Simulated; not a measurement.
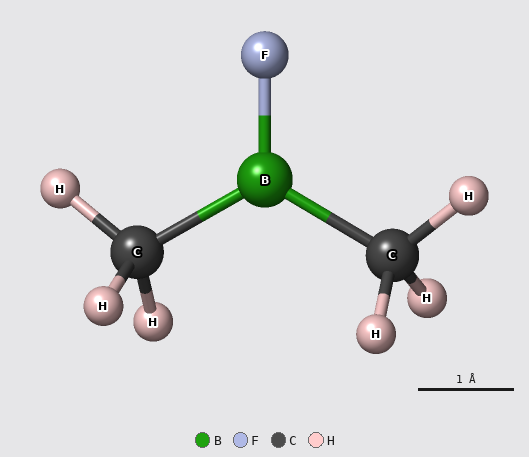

**Figure 1.** The starting structure (ball-and-stick view, seen at a tilt).

## Molecular dynamics of C2H6BF (part 1 of 3)

The run: molecular dynamics of C2H6BF. Method and program: RKS PBE0/STO-3G.

It belongs to a series of runs on one base structure; here: dynamics from the start.

The input:
```yaml
crystal:
  periodic: [false, false, false]
  atoms:
    - { symbol: B, position_ang: [-0.002903, 0.240014, -0.044821] }
    - { symbol: F, position_ang: [-0.009165, 0.743405, 1.16785] }
    - { symbol: C, position_ang: [1.382092, -0.075525, -0.753114] }
    - { symbol: H, position_ang: [1.385187, -1.090001, -1.169833] }
    - { symbol: H, position_ang: [1.534255, 0.608194, -1.599106] }
    - { symbol: H, position_ang: [2.244486, 0.024329, -0.084616] }
    - { symbol: C, position_ang: [-1.38037, -0.046114, -0.779776] }
    - { symbol: H, position_ang: [-1.536729, -1.129423, -0.871517] }
    - { symbol: H, position_ang: [-2.247144, 0.371443, -0.255529] }
    - { symbol: H, position_ang: [-1.36971, 0.353578, -1.801039] }
basis:
  gaussian: { orbitals: STO-3G }
hamiltonian:
  xc: pbe0
md:
  timestep: 0.5
  n_steps: 166
  ensemble: nvt_langevin
  temperature: 300.0
  initial_velocities: maxwell_boltzmann
  seed: 110359
  friction: 0.02
```

Hardware: 1 thread of Intel Xeon @ 2.50GHz (Skylake/Cascade Lake), 12 GiB of memory available, shared host.

Launched with:
```bash
dft run input.yaml --threads 1 --pin off --max-ram 2048MiB --backend cpu --events-out ev --progress --plain --runs-dir out
```

Log:
```
Engine: dft, x86_64-unknown-linux-gnu
Functional definition: PBE0
  parameter a = 0.25
  parameter kappa = 0.804
  parameter beta = 0.06672455060314922
  exchange = (1 - a)*pbe_x(kappa = kappa, mu = beta*pi^2/3) + a*exact_x
  correlation = pbe_c(beta = beta)
392 factors; integrals over basis functions are off by at most 1.3e-5 eV
mean field evaluation 1: about -5487.9225 eV, gradient 1.1e1 eV
mean field evaluation 2: about -5488.0134 eV, gradient 1.0e1 eV
mean field evaluation 4: about -5488.3248 eV, gradient 6.3e-1 eV
mean field evaluation 8: about -5488.2646 eV, gradient 1.8e-3 eV
mean field -5488.26457778 eV, -201.6900031539 hartree, gradient 2.6e-5 eV, S^2 0.000000; 0 other end points of the search recorded, 0 dependent functions left out
the calculation of the forces begins
reference -5488.26459354 eV, -201.6900037331 hartree; 16, 16 occupied and 10, 10 virtual orbitals, 392 factors
md step     0: t =     0.00 fs  T =   270.0 K  F+E_penalty+E_count = -5488.26457778 eV  E_kin = 0.349002 eV  (19 SCF iters)
these checks for a lower state are left out or cut short: starts, cluster_reference, orbital_swaps, neighbouring_geometries, increment
392 factors; integrals over basis functions are off by at most 1.3e-5 eV
mean field evaluation 16: about -5488.2524 eV, gradient 1.0e-4 eV
mean field -5488.25242230 eV, -201.6895564484 hartree, gradient 1.5e-5 eV, S^2 0.000000; 0 other end points of the search recorded, 0 dependent functions left out
the calculation of the forces begins
reference -5488.25243806 eV, -201.6895570276 hartree; 16, 16 occupied and 10, 10 virtual orbitals, 392 factors
md step     1: t =     0.50 fs  T =   265.2 K  F+E_penalty+E_count = -5488.25242230 eV  E_kin = 0.342835 eV  (25 SCF iters)
[... from here on the SCF iterations and repeated set-up lines of each step are left out, up to the last step ...]
md step     2: t =     1.00 fs  T =   255.6 K  F+E_penalty+E_count = -5488.21860290 eV  E_kin = 0.330445 eV  (25 SCF iters)
md step     3: t =     1.50 fs  T =   226.0 K  F+E_penalty+E_count = -5488.17034275 eV  E_kin = 0.292137 eV  (26 SCF iters)
md step     4: t =     2.00 fs  T =   190.2 K  F+E_penalty+E_count = -5488.11862436 eV  E_kin = 0.245850 eV  (26 SCF iters)
md step     5: t =     2.50 fs  T =   184.7 K  F+E_penalty+E_count = -5488.07584742 eV  E_kin = 0.238747 eV  (26 SCF iters)
md step     6: t =     3.00 fs  T =   171.0 K  F+E_penalty+E_count = -5488.05061565 eV  E_kin = 0.221030 eV  (26 SCF iters)
md step     7: t =     3.50 fs  T =   173.2 K  F+E_penalty+E_count = -5488.04007024 eV  E_kin = 0.223869 eV  (26 SCF iters)
md step     8: t =     4.00 fs  T =   161.7 K  F+E_penalty+E_count = -5488.03950231 eV  E_kin = 0.209039 eV  (26 SCF iters)
md step     9: t =     4.50 fs  T =   151.9 K  F+E_penalty+E_count = -5488.04204228 eV  E_kin = 0.196335 eV  (26 SCF iters)
md step    10: t =     5.00 fs  T =   154.0 K  F+E_penalty+E_count = -5488.03876178 eV  E_kin = 0.199018 eV  (26 SCF iters)
md step    11: t =     5.50 fs  T =   149.9 K  F+E_penalty+E_count = -5488.02833442 eV  E_kin = 0.193736 eV  (26 SCF iters)
md step    12: t =     6.00 fs  T =   154.0 K  F+E_penalty+E_count = -5488.01187922 eV  E_kin = 0.199028 eV  (26 SCF iters)
md step    13: t =     6.50 fs  T =   140.1 K  F+E_penalty+E_count = -5487.99655124 eV  E_kin = 0.181128 eV  (26 SCF iters)
md step    14: t =     7.00 fs  T =   161.4 K  F+E_penalty+E_count = -5487.98804560 eV  E_kin = 0.208564 eV  (22 SCF iters)
md step    15: t =     7.50 fs  T =   176.8 K  F+E_penalty+E_count = -5487.99379932 eV  E_kin = 0.228510 eV  (26 SCF iters)
md step    16: t =     8.00 fs  T =   194.3 K  F+E_penalty+E_count = -5488.01937047 eV  E_kin = 0.251194 eV  (26 SCF iters)
md step    17: t =     8.50 fs  T =   200.9 K  F+E_penalty+E_count = -5488.06167332 eV  E_kin = 0.259705 eV  (25 SCF iters)
md step    18: t =     9.00 fs  T =   271.0 K  F+E_penalty+E_count = -5488.11228140 eV  E_kin = 0.350357 eV  (26 SCF iters)
md step    19: t =     9.50 fs  T =   315.7 K  F+E_penalty+E_count = -5488.15326394 eV  E_kin = 0.408013 eV  (26 SCF iters)
md step    20: t =    10.00 fs  T =   329.4 K  F+E_penalty+E_count = -5488.17008091 eV  E_kin = 0.425728 eV  (26 SCF iters)
md step    21: t =    10.50 fs  T =   292.9 K  F+E_penalty+E_count = -5488.15832116 eV  E_kin = 0.378543 eV  (26 SCF iters)
md step    22: t =    11.00 fs  T =   260.0 K  F+E_penalty+E_count = -5488.12685272 eV  E_kin = 0.336030 eV  (26 SCF iters)
md step    23: t =    11.50 fs  T =   237.6 K  F+E_penalty+E_count = -5488.08351223 eV  E_kin = 0.307081 eV  (26 SCF iters)
md step    24: t =    12.00 fs  T =   206.0 K  F+E_penalty+E_count = -5488.04088689 eV  E_kin = 0.266318 eV  (26 SCF iters)
md step    25: t =    12.50 fs  T =   197.0 K  F+E_penalty+E_count = -5488.01631230 eV  E_kin = 0.254629 eV  (26 SCF iters)
md step    26: t =    13.00 fs  T =   185.2 K  F+E_penalty+E_count = -5488.01042517 eV  E_kin = 0.239376 eV  (24 SCF iters)
md step    27: t =    13.50 fs  T =   182.6 K  F+E_penalty+E_count = -5488.01494012 eV  E_kin = 0.236008 eV  (25 SCF iters)
md step    28: t =    14.00 fs  T =   182.0 K  F+E_penalty+E_count = -5488.01978844 eV  E_kin = 0.235242 eV  (25 SCF iters)
md step    29: t =    14.50 fs  T =   198.8 K  F+E_penalty+E_count = -5488.01648809 eV  E_kin = 0.256906 eV  (25 SCF iters)
md step    30: t =    15.00 fs  T =   203.9 K  F+E_penalty+E_count = -5487.99984431 eV  E_kin = 0.263517 eV  (24 SCF iters)
md step    31: t =    15.50 fs  T =   166.3 K  F+E_penalty+E_count = -5487.97479939 eV  E_kin = 0.214940 eV  (25 SCF iters)
md step    32: t =    16.00 fs  T =   154.4 K  F+E_penalty+E_count = -5487.95231733 eV  E_kin = 0.199633 eV  (22 SCF iters)
md step    33: t =    16.50 fs  T =   143.9 K  F+E_penalty+E_count = -5487.94186351 eV  E_kin = 0.186032 eV  (19 SCF iters)
md step    34: t =    17.00 fs  T =   166.1 K  F+E_penalty+E_count = -5487.95636600 eV  E_kin = 0.214730 eV  (19 SCF iters)
md step    35: t =    17.50 fs  T =   201.0 K  F+E_penalty+E_count = -5487.99561742 eV  E_kin = 0.259768 eV  (25 SCF iters)
md step    36: t =    18.00 fs  T =   239.7 K  F+E_penalty+E_count = -5488.04639573 eV  E_kin = 0.309890 eV  (25 SCF iters)
md step    37: t =    18.50 fs  T =   291.9 K  F+E_penalty+E_count = -5488.09616767 eV  E_kin = 0.377305 eV  (25 SCF iters)
md step    38: t =    19.00 fs  T =   304.8 K  F+E_penalty+E_count = -5488.13001194 eV  E_kin = 0.394019 eV  (25 SCF iters)
md step    39: t =    19.50 fs  T =   319.9 K  F+E_penalty+E_count = -5488.13932020 eV  E_kin = 0.413468 eV  (24 SCF iters)
md step    40: t =    20.00 fs  T =   309.4 K  F+E_penalty+E_count = -5488.12386185 eV  E_kin = 0.399929 eV  (25 SCF iters)
md step    41: t =    20.50 fs  T =   283.0 K  F+E_penalty+E_count = -5488.09356979 eV  E_kin = 0.365789 eV  (25 SCF iters)
md step    42: t =    21.00 fs  T =   256.2 K  F+E_penalty+E_count = -5488.06289180 eV  E_kin = 0.331178 eV  (25 SCF iters)
md step    43: t =    21.50 fs  T =   227.4 K  F+E_penalty+E_count = -5488.04349578 eV  E_kin = 0.293999 eV  (25 SCF iters)
md step    44: t =    22.00 fs  T =   219.6 K  F+E_penalty+E_count = -5488.04134012 eV  E_kin = 0.283864 eV  (18 SCF iters)
md step    45: t =    22.50 fs  T =   268.5 K  F+E_penalty+E_count = -5488.05443444 eV  E_kin = 0.347085 eV  (26 SCF iters)
md step    46: t =    23.00 fs  T =   298.0 K  F+E_penalty+E_count = -5488.06924010 eV  E_kin = 0.385158 eV  (25 SCF iters)
md step    47: t =    23.50 fs  T =   277.4 K  F+E_penalty+E_count = -5488.07156918 eV  E_kin = 0.358529 eV  (25 SCF iters)
md step    48: t =    24.00 fs  T =   268.5 K  F+E_penalty+E_count = -5488.05728941 eV  E_kin = 0.346999 eV  (26 SCF iters)
md step    49: t =    24.50 fs  T =   245.4 K  F+E_penalty+E_count = -5488.02483892 eV  E_kin = 0.317143 eV  (26 SCF iters)
md step    50: t =    25.00 fs  T =   228.4 K  F+E_penalty+E_count = -5487.97999071 eV  E_kin = 0.295283 eV  (26 SCF iters)
md step    51: t =    25.50 fs  T =   213.3 K  F+E_penalty+E_count = -5487.92983666 eV  E_kin = 0.275729 eV  (22 SCF iters)
md step    52: t =    26.00 fs  T =   209.9 K  F+E_penalty+E_count = -5487.89318739 eV  E_kin = 0.271338 eV  (26 SCF iters)
md step    53: t =    26.50 fs  T =   208.1 K  F+E_penalty+E_count = -5487.88592726 eV  E_kin = 0.269029 eV  (26 SCF iters)
md step    54: t =    27.00 fs  T =   220.2 K  F+E_penalty+E_count = -5487.90570513 eV  E_kin = 0.284598 eV  (26 SCF iters)
md step    55: t =    27.50 fs  T =   247.9 K  F+E_penalty+E_count = -5487.94235721 eV  E_kin = 0.320376 eV  (26 SCF iters)
md step    56: t =    28.00 fs  T =   266.0 K  F+E_penalty+E_count = -5487.97764369 eV  E_kin = 0.343857 eV  (26 SCF iters)
md step    57: t =    28.50 fs  T =   284.8 K  F+E_penalty+E_count = -5488.00202838 eV  E_kin = 0.368175 eV  (26 SCF iters)
md step    58: t =    29.00 fs  T =   296.0 K  F+E_penalty+E_count = -5488.01103722 eV  E_kin = 0.382590 eV  (25 SCF iters)
md step    59: t =    29.50 fs  T =   303.6 K  F+E_penalty+E_count = -5488.00335435 eV  E_kin = 0.392373 eV  (25 SCF iters)
md step    60: t =    30.00 fs  T =   281.0 K  F+E_penalty+E_count = -5487.98500274 eV  E_kin = 0.363252 eV  (25 SCF iters)
md step    61: t =    30.50 fs  T =   266.8 K  F+E_penalty+E_count = -5487.96490510 eV  E_kin = 0.344844 eV  (25 SCF iters)
md step    62: t =    31.00 fs  T =   237.6 K  F+E_penalty+E_count = -5487.95157056 eV  E_kin = 0.307132 eV  (25 SCF iters)
md step    63: t =    31.50 fs  T =   257.1 K  F+E_penalty+E_count = -5487.94884241 eV  E_kin = 0.332279 eV  (25 SCF iters)
md step    64: t =    32.00 fs  T =   254.7 K  F+E_penalty+E_count = -5487.95428443 eV  E_kin = 0.329173 eV  (25 SCF iters)
md step    65: t =    32.50 fs  T =   259.7 K  F+E_penalty+E_count = -5487.96688828 eV  E_kin = 0.335646 eV  (24 SCF iters)
md step    66: t =    33.00 fs  T =   257.4 K  F+E_penalty+E_count = -5487.97862773 eV  E_kin = 0.332740 eV  (25 SCF iters)
md step    67: t =    33.50 fs  T =   272.2 K  F+E_penalty+E_count = -5487.97834262 eV  E_kin = 0.351889 eV  (25 SCF iters)
md step    68: t =    34.00 fs  T =   271.8 K  F+E_penalty+E_count = -5487.97069914 eV  E_kin = 0.351353 eV  (25 SCF iters)
md step    69: t =    34.50 fs  T =   250.5 K  F+E_penalty+E_count = -5487.96127484 eV  E_kin = 0.323799 eV  (22 SCF iters)
md step    70: t =    35.00 fs  T =   227.2 K  F+E_penalty+E_count = -5487.95323186 eV  E_kin = 0.293695 eV  (25 SCF iters)
md step    71: t =    35.50 fs  T =   221.2 K  F+E_penalty+E_count = -5487.96098456 eV  E_kin = 0.285898 eV  (25 SCF iters)
md step    72: t =    36.00 fs  T =   260.8 K  F+E_penalty+E_count = -5487.99453946 eV  E_kin = 0.337066 eV  (24 SCF iters)
md step    73: t =    36.50 fs  T =   314.5 K  F+E_penalty+E_count = -5488.04386876 eV  E_kin = 0.406501 eV  (25 SCF iters)
md step    74: t =    37.00 fs  T =   363.2 K  F+E_penalty+E_count = -5488.09063592 eV  E_kin = 0.469513 eV  (25 SCF iters)
md step    75: t =    37.50 fs  T =   390.2 K  F+E_penalty+E_count = -5488.12355556 eV  E_kin = 0.504376 eV  (24 SCF iters)
md step    76: t =    38.00 fs  T =   393.8 K  F+E_penalty+E_count = -5488.13431778 eV  E_kin = 0.508978 eV  (25 SCF iters)
md step    77: t =    38.50 fs  T =   366.2 K  F+E_penalty+E_count = -5488.12517308 eV  E_kin = 0.473365 eV  (25 SCF iters)
md step    78: t =    39.00 fs  T =   373.6 K  F+E_penalty+E_count = -5488.10364692 eV  E_kin = 0.482973 eV  (25 SCF iters)
md step    79: t =    39.50 fs  T =   376.1 K  F+E_penalty+E_count = -5488.07556673 eV  E_kin = 0.486155 eV  (25 SCF iters)
md step    80: t =    40.00 fs  T =   386.8 K  F+E_penalty+E_count = -5488.05173423 eV  E_kin = 0.499951 eV  (25 SCF iters)
md step    81: t =    40.50 fs  T =   357.3 K  F+E_penalty+E_count = -5488.03558061 eV  E_kin = 0.461878 eV  (25 SCF iters)
md step    82: t =    41.00 fs  T =   344.2 K  F+E_penalty+E_count = -5488.02118604 eV  E_kin = 0.444913 eV  (26 SCF iters)
md step    83: t =    41.50 fs  T =   352.9 K  F+E_penalty+E_count = -5488.00600526 eV  E_kin = 0.456127 eV  (26 SCF iters)
md step    84: t =    42.00 fs  T =   321.8 K  F+E_penalty+E_count = -5487.98430668 eV  E_kin = 0.416001 eV  (26 SCF iters)
md step    85: t =    42.50 fs  T =   299.6 K  F+E_penalty+E_count = -5487.95569713 eV  E_kin = 0.387311 eV  (26 SCF iters)
md step    86: t =    43.00 fs  T =   279.1 K  F+E_penalty+E_count = -5487.92858879 eV  E_kin = 0.360778 eV  (26 SCF iters)
md step    87: t =    43.50 fs  T =   255.7 K  F+E_penalty+E_count = -5487.91084763 eV  E_kin = 0.330571 eV  (22 SCF iters)
md step    88: t =    44.00 fs  T =   244.4 K  F+E_penalty+E_count = -5487.90609171 eV  E_kin = 0.315851 eV  (26 SCF iters)
md step    89: t =    44.50 fs  T =   246.5 K  F+E_penalty+E_count = -5487.91132266 eV  E_kin = 0.318586 eV  (26 SCF iters)
md step    90: t =    45.00 fs  T =   255.5 K  F+E_penalty+E_count = -5487.92064271 eV  E_kin = 0.330226 eV  (25 SCF iters)
md step    91: t =    45.50 fs  T =   276.8 K  F+E_penalty+E_count = -5487.93032759 eV  E_kin = 0.357733 eV  (26 SCF iters)
md step    92: t =    46.00 fs  T =   296.9 K  F+E_penalty+E_count = -5487.93887620 eV  E_kin = 0.383800 eV  (26 SCF iters)
md step    93: t =    46.50 fs  T =   287.4 K  F+E_penalty+E_count = -5487.95156082 eV  E_kin = 0.371517 eV  (26 SCF iters)
md step    94: t =    47.00 fs  T =   315.1 K  F+E_penalty+E_count = -5487.97375135 eV  E_kin = 0.407297 eV  (26 SCF iters)
md step    95: t =    47.50 fs  T =   335.6 K  F+E_penalty+E_count = -5488.00087730 eV  E_kin = 0.433764 eV  (26 SCF iters)
md step    96: t =    48.00 fs  T =   341.7 K  F+E_penalty+E_count = -5488.02582885 eV  E_kin = 0.441725 eV  (26 SCF iters)
md step    97: t =    48.50 fs  T =   338.9 K  F+E_penalty+E_count = -5488.04401087 eV  E_kin = 0.438013 eV  (26 SCF iters)
md step    98: t =    49.00 fs  T =   349.0 K  F+E_penalty+E_count = -5488.05618106 eV  E_kin = 0.451127 eV  (26 SCF iters)
md step    99: t =    49.50 fs  T =   344.2 K  F+E_penalty+E_count = -5488.06410399 eV  E_kin = 0.444882 eV  (26 SCF iters)
md step   100: t =    50.00 fs  T =   333.7 K  F+E_penalty+E_count = -5488.06322411 eV  E_kin = 0.431301 eV  (26 SCF iters)
md step   101: t =    50.50 fs  T =   339.4 K  F+E_penalty+E_count = -5488.04952255 eV  E_kin = 0.438656 eV  (25 SCF iters)
md step   102: t =    51.00 fs  T =   301.6 K  F+E_penalty+E_count = -5488.02405977 eV  E_kin = 0.389809 eV  (26 SCF iters)
md step   103: t =    51.50 fs  T =   263.3 K  F+E_penalty+E_count = -5487.99358226 eV  E_kin = 0.340307 eV  (26 SCF iters)
md step   104: t =    52.00 fs  T =   228.8 K  F+E_penalty+E_count = -5487.96530992 eV  E_kin = 0.295775 eV  (21 SCF iters)
```
